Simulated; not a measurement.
# Spin waves in one Mn layer on Ta(001)

One layer of Mn on Ta(001), with three substrate layers in the cell; a = 3.303 Å in the plane. Magnons computed with LDA in FLEUR, from exchange couplings between the atomic moments.

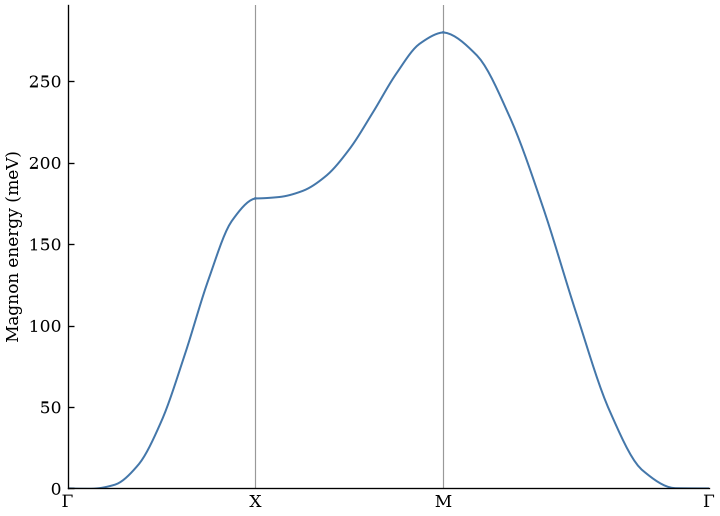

The order computed is ferromagnetic, with moments of 3.07 μB on Mn and −0.34 μB on Ta. The energies reach up to 279.9 meV, at M. The calculation is adiabatic: no gap from magnetic anisotropy, and no damping, which in a metal can wash out the upper branches.

This is a model film: the layers stand at the distances of touching spheres on the lattice of the substrate and weren't relaxed.

Measured cost of this study's runs, whether or not they are used above (FLEUR, Ta3Mn, 4 atoms), all on 4 MPI ranks of Arm Neoverse V1, shared host:

| run | level | k-mesh | q-mesh | wall time |
| --- | --- | --- | --- | --- |
| SCF | LDA, LAPW, spin-polarised | 10×10×1 | – | 9.1 min |
| force theorem on a stored density | LDA, LAPW, spin-orbit | 12×12×1 | – | 3.7 min |
| force theorem on a stored density | LDA, LAPW, spin-orbit | 20×20×1 | – | 15 min |
| force theorem on a stored density | LDA, LAPW | 8×8×1 | 4×4×1 | 3.9 min |
| force theorem on a stored density | LDA, LAPW | 14×14×1 | – | 19 min |

Each time is that of one step. Some steps read the files of earlier runs, which need not all be listed here.
